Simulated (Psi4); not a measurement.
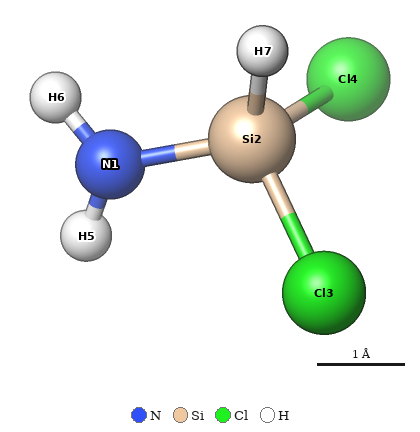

*The structure as given in the input (ball-and-stick view, seen at a tilt; atoms are numbered from 1 in the order of the input).*

Run report: SiNH$_{3}$Cl$_{2}$, energy and gradient calculation

System: SiNH$_{3}$Cl$_{2}$, SMILES N[SiH](Cl)Cl.
Method: HF/cc-pVTZ, RHF (Psi4 1.11).

The geometry comes from this level: PBE0-D4/def2-TZVP.

The input (calc.py):
```python
import psi4

psi4.set_memory(1600000000)
psi4.set_num_threads(1)
psi4.core.set_output_file('cl2h3nsi.out', False)

geom = psi4.geometry("""
0 1
N     -0.051800     1.099600    -0.066300
Si     0.221700    -0.569500    -0.034800
Cl     0.681000    -1.079600     1.887200
Cl    -1.383000    -1.725700    -0.595200
H     -0.591000     1.544900     0.658900
H     -0.138200     1.580900    -0.947500
H      1.322600    -0.918600    -0.947800
symmetry c1
""")

psi4.set_options({
    'basis': 'cc-pVTZ',
    'scf_type': 'df',
    'guess': 'modhuckel',
})

e_tot, wfn = psi4.gradient("scf", return_wfn=True)
print('gradient / Eh bohr^-1')
print(e_tot.np.round(6))
print(f'energy = {wfn.energy():.10f} Eh')
```

Command:
```bash
python calc.py
```

Output:
```
gradient() will perform analytic gradient computation.

   => Loading Basis Set <=

    Name: CC-PVTZ
    Role: ORBITAL
    Keyword: BASIS

         ---------------------------------------------------------
                                   SCF
                              RHF Reference
                        1 Threads,   1525 MiB Core
         ---------------------------------------------------------

  ==> Geometry <==

    Molecular point group: c1
    Full point group: C1

    Geometry (in Angstrom), charge = 0, multiplicity = 1:

       Center              X                  Y                   Z               Mass
    ------------   -----------------  -----------------  -----------------  -----------------
         N            0.108916687167     1.938365790166    -0.431979920632    14.003074004430
         SI           0.382416687167     0.269265790166    -0.400479920632    27.976926534650
         CL           0.841716687167    -0.240834209834     1.521520079368    34.968852682000
         CL          -1.222283312833    -0.886934209834    -0.960879920632    34.968852682000
         H           -0.430283312833     2.383665790166     0.293220079368     1.007825032230
         H            0.022516687167     2.419665790166    -1.313179920632     1.007825032230
         H            1.483316687167    -0.079834209834    -1.313479920632     1.007825032230

  Running in c1 symmetry.

  Rotational constants: A =      0.14912  B =      0.08306  C =      0.05797 [cm^-1]
  Rotational constants: A =   4470.62806  B =   2490.00744  C =   1737.99678 [MHz]
  Nuclear repulsion =  277.955799446983349

  Charge       = 0
  Multiplicity = 1
  Electrons    = 58
  Nalpha       = 29
  Nbeta        = 29

  ==> Algorithm <==

  SCF Algorithm Type is DF.
  DIIS enabled.
  MOM disabled.
  Fractional occupation disabled.
  Guess Type is MODHUCKEL.
  Energy threshold   = 1.00e-08
  Density threshold  = 1.00e-08
  Integral threshold = 1.00e-12

  ==> Primary Basis <==

  Basis Set: CC-PVTZ
    Blend: CC-PVTZ
    Number of shells: 64
    Number of basis functions: 174
    Number of Cartesian functions: 197
    Spherical Harmonics?: true
    Max angular momentum: 3

   => Loading Basis Set <=

    Name: (CC-PVTZ AUX)
    Role: JKFIT
    Keyword: DF_BASIS_SCF

  ==> Integral Setup <==

  DFHelper Memory: AOs need 0.128 GiB; user supplied 1.118 GiB.
  SCF_SUBTYPE=INCORE selected. In-core MEM_DF algorithm will be used.
  Using in-core AOs.

  ==> MemDFJK: Density-Fitted J/K Matrices <==

    J tasked:                   Yes
    K tasked:                   Yes
    wK tasked:                   No
    Memory [MiB]:              1144
    Algorithm:                 Core
    Schwarz Cutoff:           1E-12
    Mask sparsity (%):       0.1982
    Fitting Condition:        1E-10

   => Auxiliary Basis Set <=

  Basis Set: (CC-PVTZ AUX)
    Blend: CC-PVTZ-JKFIT
    Number of shells: 166
    Number of basis functions: 532
    Number of Cartesian functions: 636
    Spherical Harmonics?: true
    Max angular momentum: 4

  Minimum eigenvalue in the overlap matrix is 1.5030383283E-03.
  Reciprocal condition number of the overlap matrix is 2.4700465889E-04.
    Using symmetric orthogonalization.

  ==> Pre-Iterations <==

   -------------------------------------------------------
    Irrep   Nso     Nmo     Nalpha   Nbeta   Ndocc  Nsocc
   -------------------------------------------------------
     A        174     174      29      29      29       0
   -------------------------------------------------------
    Total     174     174      29      29      29       0
   -------------------------------------------------------

  ==> Iterations <==

                           Total Energy        Delta E     RMS |[F,P]|

   @DF-RHF iter   1: -1263.46137149659603   -1.26346e+03   1.04657e-02 ADIIS/DIIS
   @DF-RHF iter   2: -1264.25839306714897   -7.97022e-01   2.35082e-03 ADIIS/DIIS
   @DF-RHF iter   3: -1264.33637504993249   -7.79820e-02   9.99148e-04 ADIIS/DIIS
   @DF-RHF iter   4: -1264.35187411380207   -1.54991e-02   1.41751e-04 ADIIS/DIIS
   @DF-RHF iter   5: -1264.35254362038313   -6.69507e-04   4.93525e-05 DIIS
   @DF-RHF iter   6: -1264.35260605673966   -6.24364e-05   1.48878e-05 DIIS
   @DF-RHF iter   7: -1264.35261322673796   -7.17000e-06   5.16849e-06 DIIS
   @DF-RHF iter   8: -1264.35261425234808   -1.02561e-06   1.10628e-06 DIIS
   @DF-RHF iter   9: -1264.35261430792752   -5.55794e-08   2.69448e-07 DIIS
   @DF-RHF iter  10: -1264.35261431121876   -3.29123e-09   5.75786e-08 DIIS
   @DF-RHF iter  11: -1264.35261431137792   -1.59162e-10   1.55928e-08 DIIS
   @DF-RHF iter  12: -1264.35261431139043   -1.25056e-11   4.44256e-09 DIIS
  Energy and wave function converged.

  ==> Post-Iterations <==

    Orbital Energies [Eh]
    ---------------------

    Doubly Occupied:

       1A   -104.833524     2A   -104.828103     3A    -68.864904
       4A    -15.560146     5A    -10.560700     6A    -10.555273
       7A     -8.027222     8A     -8.026021     9A     -8.025985
      10A     -8.021736    11A     -8.020594    12A     -8.020579
      13A     -6.203470    14A     -4.311009    15A     -4.310268
      16A     -4.309626    17A     -1.172122    18A     -1.110030
      19A     -1.087494    20A     -0.727592    21A     -0.687340
      22A     -0.596149    23A     -0.555467    24A     -0.546521
      25A     -0.488485    26A     -0.476024    27A     -0.460325
      28A     -0.457173    29A     -0.431353

    Virtual:

      30A      0.128846    31A      0.157642    32A      0.173606
      33A      0.187734    34A      0.202935    35A      0.221892
      36A      0.275827    37A      0.312414    38A      0.327477
      39A      0.342049    40A      0.366701    41A      0.376931
      42A      0.399926    43A      0.408548    44A      0.474047
      45A      0.482360    46A      0.508237    47A      0.524044
      48A      0.536010    49A      0.542561    50A      0.574162
      51A      0.606024    52A      0.626419    53A      0.657811
      54A      0.659074    55A      0.666706    56A      0.692505
      57A      0.707193    58A      0.760260    59A      0.781948
      60A      0.802882    61A      0.820546    62A      0.840358
      63A      0.846525    64A      0.864933    65A      0.909080
      66A      0.927752    67A      0.965792    68A      0.993008
      69A      1.081618    70A      1.098500    71A      1.134287
      72A      1.154020    73A      1.179774    74A      1.190648
      75A      1.205720    76A      1.258255    77A      1.270296
      78A      1.348951    79A      1.394897    80A      1.419407
      81A      1.428198    82A      1.452893    83A      1.473903
      84A      1.509806    85A      1.548900    86A      1.576882
      87A      1.603902    88A      1.632177    89A      1.757516
      90A      1.774075    91A      1.834308    92A      1.889282
      93A      1.958781    94A      1.996394    95A      2.025928
      96A      2.264703    97A      2.272740    98A      2.276530
      99A      2.284093   100A      2.319424   101A      2.335149
     102A      2.341518   103A      2.350422   104A      2.354634
     105A      2.400252   106A      2.408595   107A      2.411516
     108A      2.419613   109A      2.423848   110A      2.472042
     111A      2.487378   112A      2.523601   113A      2.538405
     114A      2.565724   115A      2.585739   116A      2.592965
     117A      2.601117   118A      2.640289   119A      2.649504
     120A      2.695205   121A      2.744965   122A      2.805527
     123A      2.846695   124A      2.879848   125A      2.895855
     126A      2.943852   127A      2.991089   128A      3.059690
     129A      3.169778   130A      3.370528   131A      3.481643
     132A      3.487139   133A      3.509368   134A      3.539238
     135A      3.576097   136A      3.635307   137A      3.676036
     138A      3.753632   139A      3.789184   140A      3.830805
     141A      3.886540   142A      3.926013   143A      3.993462
     144A      4.026773   145A      4.035833   146A      4.199658
     147A      4.230492   148A      4.265972   149A      4.286669
     150A      4.331707   151A      4.362809   152A      4.413653
     153A      4.429487   154A      4.506768   155A      4.562490
     156A      4.682943   157A      4.726618   158A      4.787002
     159A      4.984392   160A      5.146357   161A      5.172750
     162A      5.324736   163A      5.373723   164A      5.521033
     165A      5.555377   166A      5.881401   167A      5.962533
     168A      6.049613   169A      6.101566   170A      6.117358
     171A      6.315165   172A      6.435322   173A      7.239000
     174A     12.644379

    Final Occupation by Irrep:
              A
    DOCC [    29 ]
    NA   [    29 ]
    NB   [    29 ]

  @DF-RHF Final Energy: -1264.35261431139043

   => Energetics <=

    Nuclear Repulsion Energy =            277.9557994469833488
    One-Electron Energy =               -2302.0663634531542812
    Two-Electron Energy =                 759.7579496947804500
    Total Energy =                      -1264.3526143113904254

Computation Completed

Properties will be evaluated at   0.000000,   0.000000,   0.000000 [a0]

Properties computed using the SCF density matrix

 Multipole Moments:

 ------------------------------------------------------------------------------------
     Multipole            Electronic (a.u.)      Nuclear  (a.u.)        Total (a.u.)
 ------------------------------------------------------------------------------------

 L = 1.  Multiply by 2.5417464519 to convert [e a0] to [Debye]
 Dipole X            :         -1.3922137            1.3646995           -0.0275142
 Dipole Y            :         -4.5849244            5.4607715            0.8758471
 Dipole Z            :          2.3074225           -2.7082334           -0.4008109
 Magnitude           :                                                    0.9635946

 ------------------------------------------------------------------------------------

	total time  =          9 seconds =       0.15 minutes

         ------------------------------------------------------------
                                   SCF GRAD
         ------------------------------------------------------------

  ==> Geometry <==

    Molecular point group: c1
    Full point group: C1

    Geometry (in Angstrom), charge = 0, multiplicity = 1:

       Center              X                  Y                   Z               Mass
    ------------   -----------------  -----------------  -----------------  -----------------
         N            0.108916687167     1.938365790166    -0.431979920632    14.003074004430
         SI           0.382416687167     0.269265790166    -0.400479920632    27.976926534650
         CL           0.841716687167    -0.240834209834     1.521520079368    34.968852682000
         CL          -1.222283312833    -0.886934209834    -0.960879920632    34.968852682000
         H           -0.430283312833     2.383665790166     0.293220079368     1.007825032230
         H            0.022516687167     2.419665790166    -1.313179920632     1.007825032230
         H            1.483316687167    -0.079834209834    -1.313479920632     1.007825032230

  Nuclear repulsion =  277.955799446983349

  ==> Basis Set <==

  Basis Set: CC-PVTZ
    Blend: CC-PVTZ
    Number of shells: 64
    Number of basis functions: 174
    Number of Cartesian functions: 197
    Spherical Harmonics?: true
    Max angular momentum: 3

  ==> DFJKGrad: Density-Fitted SCF Gradients <==

    Gradient:                    1
    J tasked:                  Yes
    K tasked:                  Yes
    wK tasked:                  No
    Integrals threads:           1
    Memory [MiB]:             1144
    Schwarz Cutoff:          1E-12
    Fitting Condition:       1E-10

   => Auxiliary Basis Set <=

  Basis Set: (CC-PVTZ AUX)
    Blend: CC-PVTZ-JKFIT
    Number of shells: 166
    Number of basis functions: 532
    Number of Cartesian functions: 636
    Spherical Harmonics?: true
    Max angular momentum: 4

  -Total Gradient:
     Atom            X                  Y                   Z
    ------   -----------------  -----------------  -----------------
       1        0.008120164071    -0.008564386928     0.002194075574
       2       -0.005978749638    -0.003873664652     0.005395293185
       3       -0.001371749426     0.001472308114    -0.004423183629
       4        0.003292800226     0.001688604543     0.001401531694
       5       -0.006547028176     0.004639446609     0.009321090271
       6       -0.000701263317     0.005244579606    -0.011088629945
       7        0.003185826268    -0.000606887275    -0.002800177171

	total time  =          7 seconds =       0.12 minutes
```

Standard output:
```
gradient / Eh bohr^-1
[[ 0.00812  -0.008564  0.002194]
 [-0.005979 -0.003874  0.005395]
 [-0.001372  0.001472 -0.004423]
 [ 0.003293  0.001689  0.001402]
 [-0.006547  0.004639  0.009321]
 [-0.000701  0.005245 -0.011089]
 [ 0.003186 -0.000607 -0.0028  ]]
energy = -1264.3526143114 Eh
```

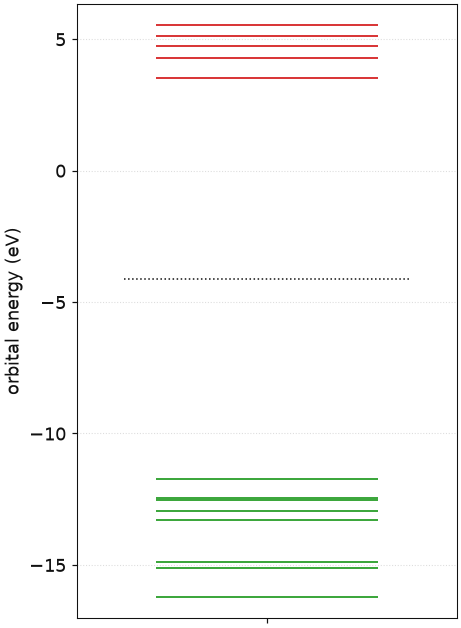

*Orbital energies near the frontier; the dotted line parts filled from empty levels, and levels within 0.02 eV of each other stand side by side.*

Highest filled −11.74 eV, lowest empty 3.51 eV, 15.25 eV apart.

Key numbers:

```tsv
quantity	value
outcome	converged
total energy	−1264.352614 hartree
basis functions	174
largest force	0.632 eV/Å
HOMO	−11.74 eV
LUMO	3.51 eV
dipole moment	2.45 D
hardware	1 thread of Intel Xeon @ 2.50GHz (Skylake/Cascade Lake), 192 GiB of memory available, shared host
wall time	18 s
peak memory	0.42 GiB
```
